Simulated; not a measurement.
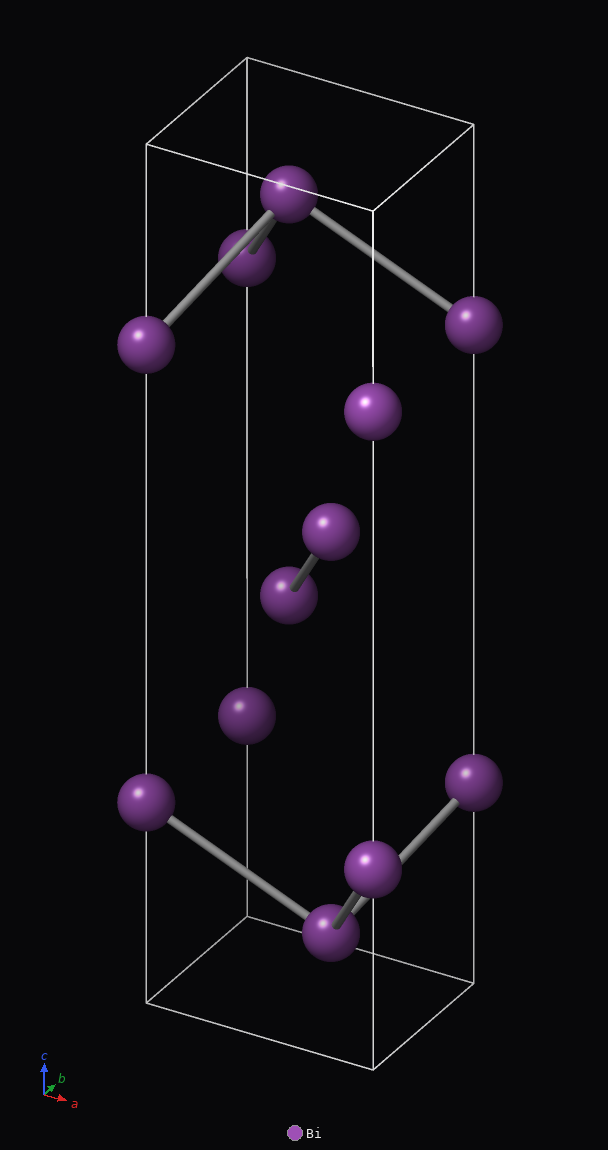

An orthographic ball-and-stick view of the structure, slightly off an axis. Thin lines show the conventional unit cell, with boundary atoms drawn in all their periodic places.

The box has a = 4.58 Å, b = 4.58 Å, c = 12.18 Å, α = 90.00°, β = 90.00°, γ = 120.00°.

What is the cell content?

6 (bismuth), counting shared atoms by their share.

What are the crystal system and the lattice centring?

Rhombohedral (trigonal R) lattice; the crystal system is trigonal.

Which prototype does it follow?

Α-arsenic (A7) type.

What is Bi bonded to?

Three Bi in a trigonal pyramidal arrangement at about 3.1 Å.

Describe the connectivity.

The contacts within bonding distance build Bi layers parallel to (001).

Origin of the cell: a structure type known for this element. Earlier steps of the study may have refined or changed the cell and positions. It went into a calculation with the program.

Timing: a run of the PBE single point behind this (2 atoms in its input) took 26 s (wall time) on 2 threads (processor not recorded). The program was a development build.
